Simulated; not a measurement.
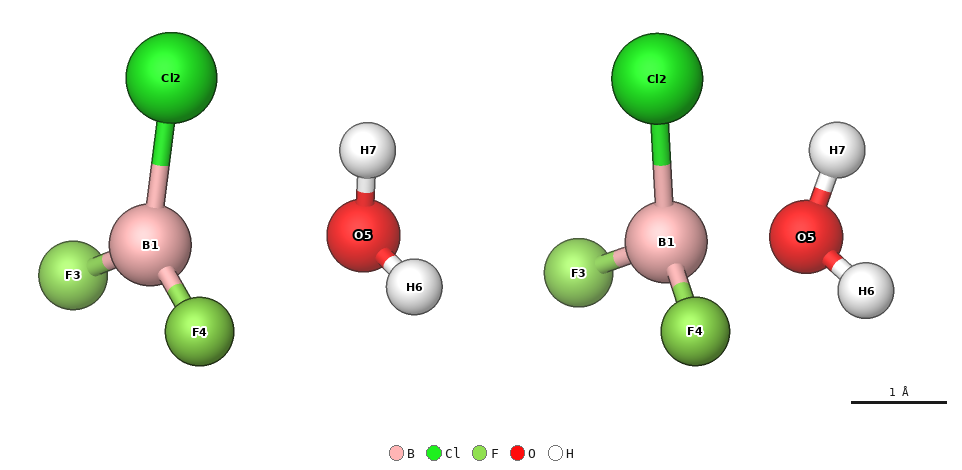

Two geometries of BH2OClF2, drawn at one scale. One is the start of a relaxation, the other its converged end. A ball-and-stick model, seen from a free direction.

Method: RKS r2SCAN-D4/def2-SVP. (no spin polarisation; force threshold 0.03 eV/Å; at most 50 steps)

Which of the two is the end point?

Answer. The right one is the relaxed one. The run was meant to prepare an end point of a later path (reaction) calculation, from a guessed geometry; whether the relaxed structure still is that end point isn't judged here. The energy falls by 0.360 eV in 7 geometry steps. The largest force component goes from 1.1 to 0.01 eV/Å. The largest move after the best rigid fit is that of O5, 0.47 Å. Largest moves by element: O 0.47 Å, B 0.41 Å, H 0.33 Å, F 0.28 Å, Cl 0.06 Å. Near-neighbour distances that change, for instance: B1–O5 2.597 → 1.727 Å, B1–F4 1.315 → 1.354 Å, B1–F3 1.308 → 1.337 Å, O5–H7 0.985 → 0.974 Å. Among the angles between lasting bonds that change: F3–B1–F4 121.4° → 116.9°, Cl2–B1–F3 119.5° → 115.5°, H6–O5–H7 103.1° → 106.6°.

Limits of the set-up: the start holds two separate molecules, 2.6 Å apart at their closest, whose relative position is a soft coordinate.

The r2SCAN-D4/def2-SVP relaxation behind this (7 atoms in its input) took 29 s of wall time on 2 threads of Intel Xeon Platinum 8259CL (Skylake/Cascade Lake), with a peak memory of 0.18 GiB. Launch command: `dft run input.yaml --threads 2 --pin off --max-ram 3072MiB --backend cpu --events-out ev --progress --plain --runs-dir out`. The host was shared, and the program was a development build.
